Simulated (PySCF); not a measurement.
# C2H6Sb (SMILES [CH3][Sb][CH3]): levels of theory compared

Aim: a comparison of 6 runs (UHF/STO-3G, UHF/3-21G, UHF/def2-SVP, UPBE/def2-SVP, UPBE0/def2-SVP, UCCSD(T)/STO-3G) of C2H6Sb. 

Program for the calculation: PySCF 2.14.0.

## Step 1: The system as given

C2H6Sb: 9 atoms, total charge 0, spin state doublet. SMILES: `[CH3][Sb][CH3]`. The coordinates come from a PBE0-D4/def2-TZVP relaxation.

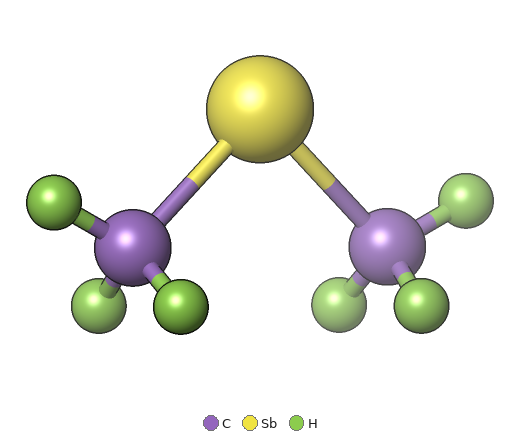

Viewed from a chosen angle; carbon purple, antimony yellow, hydrogen green.

## Step 2: Energy and gradient at UHF/STO-3G (run 1)

Input file start.xyz:

```xyz
9
C2H6Sb
C     -0.784700     1.008500    -0.905800
Sb     1.269800     0.371900    -0.696300
C      0.814300    -1.015800     0.896500
H     -1.411000     0.151600    -1.159800
H     -0.864800     1.757800    -1.692900
H     -1.134800     1.436400     0.035100
H      0.099000    -1.760100     0.542300
H      1.723500    -1.519000     1.224500
H      0.377000    -0.477600     1.739300
```

Input file input.py:

```python
# [CH3][Sb][CH3]
from pyscf import gto, scf

mol = gto.M(
    atom='start.xyz',
    verbose=4,
    basis='sto-3g',
    spin=1,
    max_memory=1860,
    charge=0,
)

mf = scf.UHF(mol)
mf.conv_tol = 1e-10
mf.kernel()
if not mf.converged:
    mf = mf.newton().run(mf.mo_coeff, mf.mo_occ)

etot = mf.e_tot
print('Final energy', etot)
grad = mf.nuc_grad_method().kernel()
mf.analyze()
```

Command:

```sh
$ OMP_NUM_THREADS=1 python input.py
```

The program printed:

```text
PySCF version 2.14.0

[... 90 lines left out ...]
Final energy -6329.671767230462
[... 13 lines left out ...]
Nuclear Repulsion Energy =             241.163015381779815
[... 1 line left out ...]
Two-electron Energy =                 2650.368175203547253
[... 1 line left out ...]
DFT Exchange-Correlation Energy =     -177.005519229605852
[... 4 lines left out ...]
MO #2   energy= -161.193782168522  | -161.192989234015  occ= 1 | 1
[... 2 lines left out ...]
MO #43  energy= 0.760649244999866  | 0.759931710182359  occ= 0 | 0
[... 71 lines left out ...]
Dipole moment(X, Y, Z, Debye): -0.62722, -0.18762,  0.34564
```

Run time: 3.3 s. Hardware: 1 thread of Arm Neoverse V1, shared host; peak memory 0.13 GiB.

## Step 3: Energy and forces at UHF/3-21G (run 2)

Input file run.py:

```python
import pyscf.grad
from pyscf import gto, scf

system = gto.M(
    atom=[
    ('C', (-0.784700, 1.008500, -0.905800)),
    ('Sb', (1.269800, 0.371900, -0.696300)),
    ('C', (0.814300, -1.015800, 0.896500)),
    ('H', (-1.411000, 0.151600, -1.159800)),
    ('H', (-0.864800, 1.757800, -1.692900)),
    ('H', (-1.134800, 1.436400, 0.035100)),
    ('H', (0.099000, -1.760100, 0.542300)),
    ('H', (1.723500, -1.519000, 1.224500)),
    ('H', (0.377000, -0.477600, 1.739300)),
],
    max_memory=1860,
    basis='3-21g',
    spin=1,
    verbose=4,
)

mf = scf.UHF(system)
mf.conv_tol = 1e-10
mf.kernel()
if not mf.converged:
    mf = mf.newton().run(mf.mo_coeff, mf.mo_occ)

e_final = mf.e_tot
print('Final energy', e_final)
grad = mf.Gradients().kernel()
mf.analyze()
```

Command:

```sh
$ OMP_NUM_THREADS=1 python run.py
```

The program printed:

```text
PySCF version 2.14.0

[... 94 lines left out ...]
Final energy -6364.460516002959
[... 13 lines left out ...]
Nuclear Repulsion Energy =             241.163015381779815
[... 1 line left out ...]
Two-electron Energy =                 2645.885717143634793
[... 1 line left out ...]
DFT Exchange-Correlation Energy =     -176.149300351246438
[... 4 lines left out ...]
MO #2   energy= -163.918812294961  | -163.917762887394  occ= 1 | 1
[... 2 lines left out ...]
MO #61  energy= 1.92815302924699   | 1.9271733885376    occ= 0 | 0
[... 89 lines left out ...]
Dipole moment(X, Y, Z, Debye): -0.73501, -0.21969,  0.40516
```

Run time: 3.6 s. Hardware: 1 thread of Arm Neoverse V1, shared host; peak memory 0.13 GiB.

Runs 3 to 4 aren't shown in full; the table further down has their settings and results.

## Step 4: Energy and forces at UPBE0/def2-SVP (core potential) (run 5)

Input file calc.py:

```python
import pyscf.grad
from pyscf import gto, dft

mol = gto.M(
    atom='''
C   -0.784700   1.008500  -0.905800
Sb   1.269800   0.371900  -0.696300
C    0.814300  -1.015800   0.896500
H   -1.411000   0.151600  -1.159800
H   -0.864800   1.757800  -1.692900
H   -1.134800   1.436400   0.035100
H    0.099000  -1.760100   0.542300
H    1.723500  -1.519000   1.224500
H    0.377000  -0.477600   1.739300
''',
    spin=1,
    charge=0,
    verbose=4,
    max_memory=1860,
    basis='def2-svp',
    ecp={'Sb': 'def2-svp'},
)

mf = dft.UKS(mol, xc='pbe0')
mf.conv_tol = 1e-10
mf.grids.level = 5
mf.kernel()
if not mf.converged:
    mf = mf.newton().run(mf.mo_coeff, mf.mo_occ)

etot = mf.e_tot
print('Final energy', etot)
grad = mf.Gradients().kernel()
mf.analyze()
```

Command:

```sh
$ OMP_NUM_THREADS=1 python calc.py
```

The program printed:

```text
PySCF version 2.14.0

[... 57 lines left out ...]
WARN: HOMO -0.762475443136942 >= LUMO -0.762475443136941
[... 59 lines left out ...]
Final energy -319.8912953745076
[... 14 lines left out ...]
Nuclear Repulsion Energy =             126.331225148801934
[... 1 line left out ...]
Two-electron Energy =                  331.230292150428909
[... 1 line left out ...]
DFT Exchange-Correlation Energy =      -32.364160656252551
[... 4 lines left out ...]
MO #2   energy= -10.2287838413355  | -10.229293494603   occ= 1 | 1
[... 2 lines left out ...]
MO #84  energy= 54.4282627136265   | 54.4301618294852   occ= 0 | 0
[... 112 lines left out ...]
Dipole moment(X, Y, Z, Debye): -0.68669, -0.20524,  0.37852
```

Run time: 53 s. Hardware: 1 thread of Arm Neoverse V1, shared host; peak memory 0.85 GiB.

## Step 5: The energy at UCCSD(T)/STO-3G (run 6)

Input file calc.py:

```python
from pyscf import gto, scf, cc

mol = gto.M(
    atom='''
C     -0.784700     1.008500    -0.905800
Sb     1.269800     0.371900    -0.696300
C      0.814300    -1.015800     0.896500
H     -1.411000     0.151600    -1.159800
H     -0.864800     1.757800    -1.692900
H     -1.134800     1.436400     0.035100
H      0.099000    -1.760100     0.542300
H      1.723500    -1.519000     1.224500
H      0.377000    -0.477600     1.739300
''',
    charge=0,
    max_memory=1860,
    spin=1,
    verbose=4,
    basis='sto-3g',
)

mf = scf.UHF(mol)
mf.conv_tol = 1e-10
mf.kernel()
if not mf.converged:
    mf = mf.newton().run(mf.mo_coeff, mf.mo_occ)

mycc = cc.CCSD(mf, frozen=20)
mycc.kernel()
e_t = mycc.ccsd_t()
e_final = mycc.e_tot + e_t
print('Final energy', e_final)
mf.analyze()
```

Command:

```sh
$ OMP_NUM_THREADS=1 python calc.py
```

The program printed:

```text
PySCF version 2.14.0

[... 102 lines left out ...]
Init t2, MP2 energy = -0.130405432690491
[... 16 lines left out ...]
Final energy -6329.846387649674
[... 2 lines left out ...]
Nuclear Repulsion Energy =             241.163015381779815
[... 1 line left out ...]
Two-electron Energy =                 2650.368175203547253
[... 1 line left out ...]
DFT Exchange-Correlation Energy =     -177.005519229605852
[... 4 lines left out ...]
MO #2   energy= -161.193782168522  | -161.192989234015  occ= 1 | 1
[... 2 lines left out ...]
MO #43  energy= 0.760649244999866  | 0.759931710182359  occ= 0 | 0
[... 71 lines left out ...]
Dipole moment(X, Y, Z, Debye): -0.62722, -0.18762,  0.34564
```

Run time: 1.9 s. Hardware: 1 thread of Arm Neoverse V1, shared host; peak memory 0.13 GiB.

## Step 6: The series

```
run                            level  core potential  integration grid   energy (Eh)  dipole moment (D) of the reference  HOMO energy (eV)  LUMO energy (eV)  wall time
  1                       UHF/STO-3G               –                 –  -6329.671767                                0.74             -5.85              4.63      3.3 s
  2                        UHF/3-21G               –                 –  -6364.460516                                0.87             -7.80              1.18      3.6 s
  3    UHF/def2-SVP (core potential)        def2-svp                 –   -318.409049                                0.80             -7.98              1.27      7.5 s
  4   UPBE/def2-SVP (core potential)        def2-svp                 5   -319.858459                                0.82             -4.38             -3.11       49 s
  5  UPBE0/def2-SVP (core potential)        def2-svp                 5   -319.891295                                0.81             -5.46             -2.26       53 s
  6                  UCCSD(T)/STO-3G               –                 –  -6329.846388                                0.74             -5.85              4.63      1.9 s
```

## Step 7: Outcome

```
                                                         quantity           value
                                              run 6: total energy  -6329.84639 Eh
                      run 6: dipole moment (Hartree–Fock density)          0.74 D
run 6: HOMO energy (Hartree–Fock orbitals) (highest over α and β)        -5.85 eV
 run 6: LUMO energy (Hartree–Fock orbitals) (lowest over α and β)         4.63 eV
              run 6: correlation energy (20 core orbitals frozen)      -174.6 mEh
                                            run 6: (T) correction       -0.86 mEh
                         run 6: ⟨S²⟩ of the reference determinant           0.761
                                             run 6: T1 diagnostic           0.005
```

Over runs 1, 2, 3, 4, 5 the dipole moment (its size) runs from 0.74 D (UHF/STO-3G) to 0.87 D (UHF/3-21G). Totals of different functionals can't be ranked against each other. Some runs of one species differ in core potentials or relativity; totals across that change don't compare. In runs 1, 6 the basis is minimal, so the values are rough. In runs 1, 2, 6 relativity is left out where basis or elements ask for it. All runs together took 2 min, the longest 53 s.
